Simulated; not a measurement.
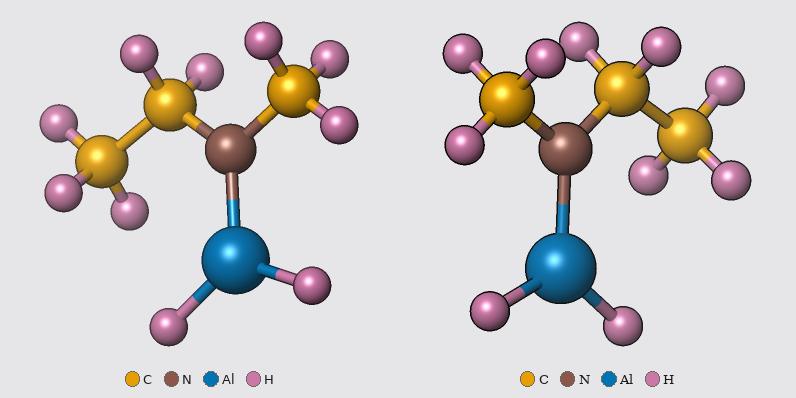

The same structure drawn twice, from different directions.

The computed structure is the end point of a PBE0-D4/def2-TZVP optimisation.

What is the molecular formula?

C₃H₁₀AlN, 15 atoms: 3 carbon, 10 hydrogen, 1 aluminium and 1 nitrogen.

Give a SMILES string for it.

CC[N](C)[AlH2]

What is the point group of this geometry?

Cs.

More results for the same structure follow; atom numbers are the same in all pictures, views and colours differ.

### Vibrations

Harmonic vibrations computed with RKS PBE0-D4/def2-TZVP at a stationary point of the same level.

List the wavenumbers.

39 modes: 100, 205, 222, 228, 274, 306, 319, 433, 567, 583, 621, 790, 809, 931, 1087, 1094, 1125, 1173, 1187, 1290, 1303, 1389, 1418, 1453, 1476, 1483, 1485, 1502, 1516, 1927, 1942, 2967, 2983, 2985, 3026, 3049, 3112, 3121, 3130 cm⁻¹.

### Dipole moment

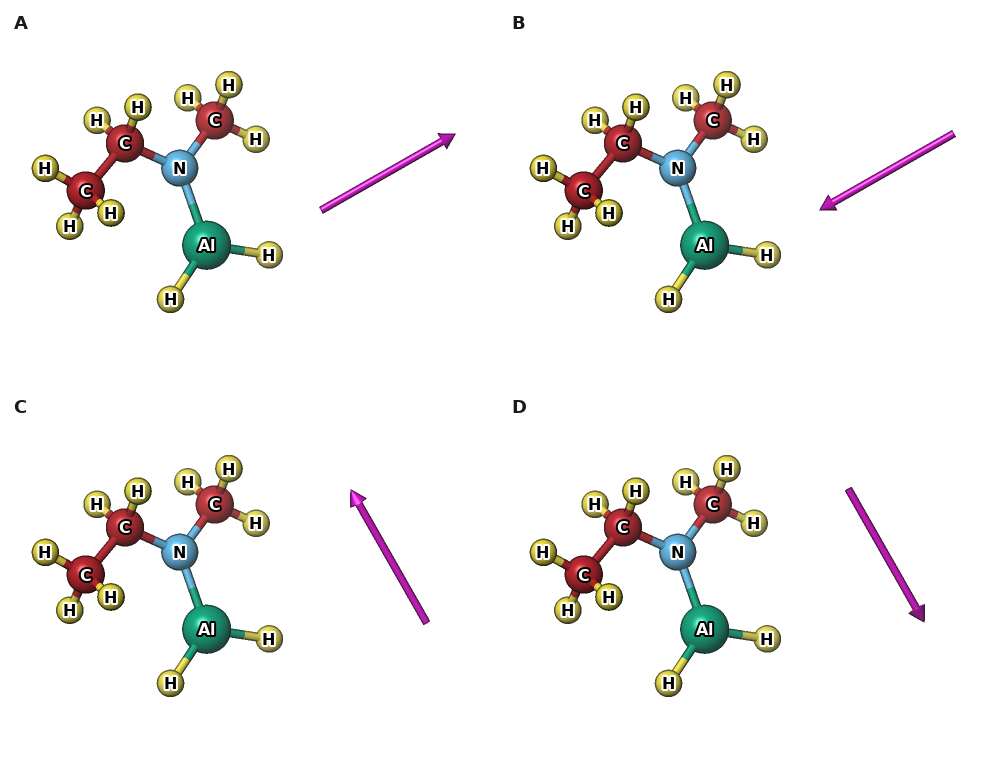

The same molecule four times, each with an arrow. Method: RKS r2SCAN-D4/def2-TZVPP.

Which arrow points along the dipole moment, from the negative to the positive end?

C. The dipole moment is 1.36 D.

### Charges

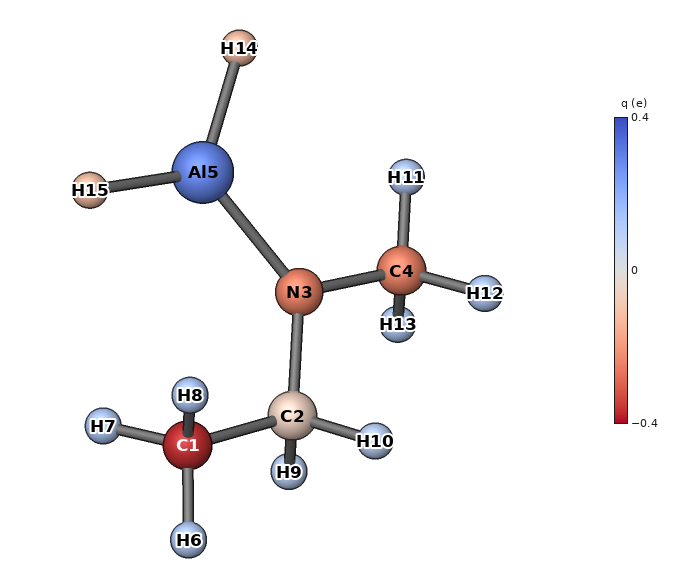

Atoms are coloured by their Mulliken charges. Method: RKS ωB97M-V/def2-TZVPP.

Which atom carries the highest charge (most positive or least negative)?

Al5 (0.29 e).

And the lowest?

C1 (−0.36 e).

Give the Mulliken charges atom by atom.

```tsv
atom	value (e)
C1	−0.36
C2	−0.06
N3	−0.24
C4	−0.24
Al5	0.29
H6	0.11
H7	0.12
H8	0.12
H9	0.09
H10	0.09
H11	0.11
H12	0.11
H13	0.11
H14	−0.11
H15	−0.11
```

Mulliken values depend strongly on the basis set and can even reverse the polarity of a bond.

Wall-clock times with 15 atoms in the input: r2SCAN-D4/def2-TZVPP single point, 4 s; wB97M-V/def2-TZVPP single point, 9.5 s; PBE0-D4/def2-TZVP relaxation, 28 s; PBE0-D4/def2-TZVP vibrational analysis, 3 min. They ran on 4 threads (processor not recorded). Each time covers all that its run computed. The program was a development build.
